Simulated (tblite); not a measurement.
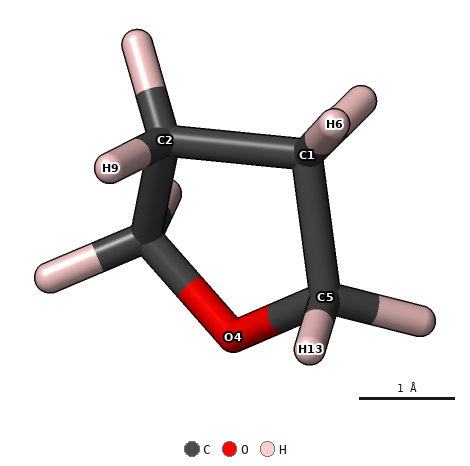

*The structure (stick view, seen at a tilt; atoms are numbered from 1 in the order of the input).*

# Energy and gradient calculation, with input and output: C4H8O (charge +1)

- system: C4H8O, charge +1, multiplicity 2
- method: GFN1-xTB, R-SCC (tblite 0.8.0)

The geometry is that of the parent species in another charge or spin state. The geometry comes from this level: GFN2-xTB.

**The program's output**
```
------------------------------------------------------------
  cycle        total energy    energy error   density error
------------------------------------------------------------
      1     -16.80931945996  -1.6988148E+01   5.5802234E-01
      2     -16.92087595990  -1.1155650E-01   3.2246593E-01
      3     -16.89852220951   2.2353750E-02   1.1707824E-01
      4     -16.90453541318  -6.0132037E-03   6.1136342E-02
      5     -16.91956332089  -1.5027908E-02   2.6275140E-02
      6     -16.92154094270  -1.9776218E-03   1.5850098E-02
      7     -16.92255618218  -1.0152395E-03   7.7524532E-03
      8     -16.92270621091  -1.5002873E-04   4.8058264E-03
      9     -16.92280994540  -1.0373449E-04   1.6764643E-03
     10     -16.92282478577  -1.4840371E-05   8.1034300E-04
     11     -16.92282812504  -3.3392773E-06   6.6874115E-05
     12     -16.92282814144  -1.6396985E-08   4.2626878E-05
     13     -16.92282814726  -5.8178138E-09   3.0912812E-05
     14     -16.92282815310  -5.8446759E-09   1.1510418E-06
------------------------------------------------------------

 total:                                   0.018 sec
E: -460.493609 eV
Dipole: 0.4155 D
C1 -0.0616
C2 -0.0598
C3 +0.2104
O4 -0.2902
C5 +0.2097
H6 +0.0946
H7 +0.0951
H8 +0.0936
H9 +0.0949
H10 +0.1408
H11 +0.1638
H12 +0.1444
H13 +0.1642
Forces (eV/angstrom):
C     0.423399    0.073055    0.123758
C    -0.239188   -0.037336   -0.371365
C     0.665025    1.310859    0.301585
O    -1.355992   -0.015677    1.327500
C    -0.237614   -1.390679   -0.469257
H    -0.028225    0.050362    0.060336
H    -0.111228    0.109531   -0.137981
H    -0.062169   -0.054099    0.031993
H     0.159027   -0.109858    0.070852
H     0.217477   -0.256039   -0.322129
H     0.030514   -0.131990   -0.266186
H     0.286384    0.272568   -0.267993
H     0.252590    0.179303   -0.081114
```

This output came from the following input.

**Input file (xtb_job.py)**
```python
"""GFN1-xTB energy and gradient with ASE"""
import json
import numpy as np
from ase import Atoms
from ase.units import Bohr
from tblite.ase import TBLite
from ase.units import Debye

mol = Atoms(["C", "C", "C", "O", "C", "H", "H", "H", "H", "H", "H", "H", "H"], positions=Bohr * np.array([
    [-1.485589, 1.213299, 0.666563],
    [-0.361958, -1.300831, 1.528089],
    [1.017523, -2.145293, -0.864096],
    [1.857015, 0.082940, -2.093023],
    [0.608549, 2.217424, -1.053107],
    [-1.902935, 2.494816, 2.217896],
    [-3.207659, 0.887151, -0.418442],
    [-1.776437, -2.659941, 2.138452],
    [0.984736, -0.993013, 3.057747],
    [2.660394, -3.337823, -0.482806],
    [-0.271062, -3.175496, -2.127473],
    [-0.107582, 3.384859, -2.601359],
    [1.985006, 3.331908, 0.031540],
]))
start = mol.get_positions()

mol.calc = TBLite(method="GFN1-xTB", charge=1, multiplicity=2, accuracy=0.1)
print(f"E: {mol.get_potential_energy():.6f} eV")
print(f"Dipole: {np.linalg.norm(mol.get_dipole_moment()) / Debye:.4f} D")
for a, q in zip(mol, mol.get_charges()):
    print(f"{a.symbol}{a.index + 1} {q:+.4f}")
print("Forces (eV/angstrom):")
for a, F in zip(mol, mol.get_forces()):
    print(f"{a.symbol:<2} {F[0]:11.6f} {F[1]:11.6f} {F[2]:11.6f}")
json.dump(dict(energy=mol.get_potential_energy(), forces=mol.get_forces().tolist(), dipole=mol.get_dipole_moment().tolist(), charges=mol.get_charges().tolist(),
               symbols=mol.get_chemical_symbols(), start=start.tolist(), final=mol.positions.tolist()), open("results.json", "w"))
```

Command:
```bash
python xtb_job.py
```

**Results in brief**

```tsv
quantity	value
outcome	converged
total energy	−16.922828 hartree
largest force	1.898 eV/Å
hardware	1 thread of Intel Xeon @ 2.50GHz (Skylake/Cascade Lake), 189 GiB of memory available, shared host
wall time	0.59 s
peak memory	0.067 GiB
```

**Notes**

The record of the run, not the program, notes: no spin polarisation.
